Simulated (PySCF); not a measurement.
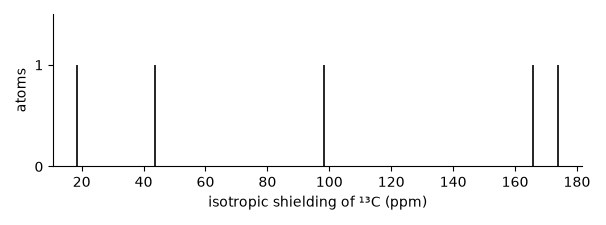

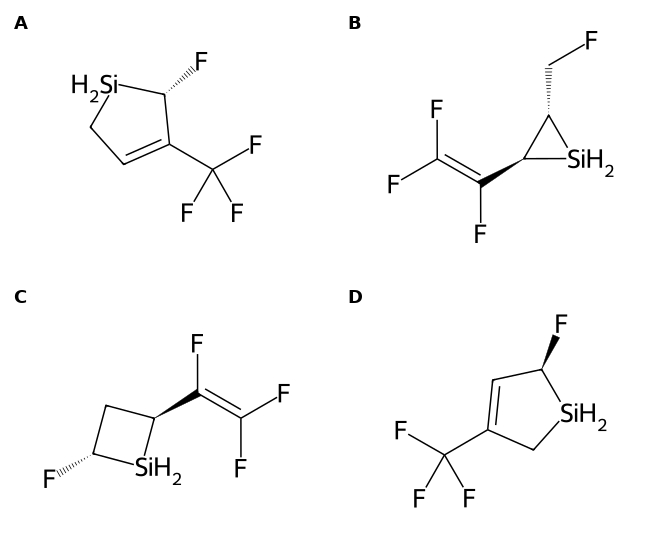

The sticks are computed shieldings of one of the molecules, for one fixed geometry (GFN2-xTB) with near-equal lines merged to their mean. Low shielding means a high chemical shift. Method: GIAO PBE0/pcSseg-1 NMR shielding, non-relativistic, gas phase (PySCF 2.14.0).

Match the spectrum to a structure.

Answer. B, `FC[C@@H]1[SiH2][C@H]1C(F)=C(F)F`. Its 5 C atoms give lines at 18.6, 43.8, 98.3, 165.7, 173.8 ppm.

The geometry is semi-empirical. Around Si such bond lengths and angles can be off by a tenth of an ångström or more and by several degrees, and values that hang on the shape move with them.

Timing: 4 timed runs behind this (PBE0/pcSseg-1 NMR shielding; inputs of 16 atoms) needed 69 to 84 s of wall time each, on one thread of Arm Neoverse N1. The hosts were shared, so the times are rough.
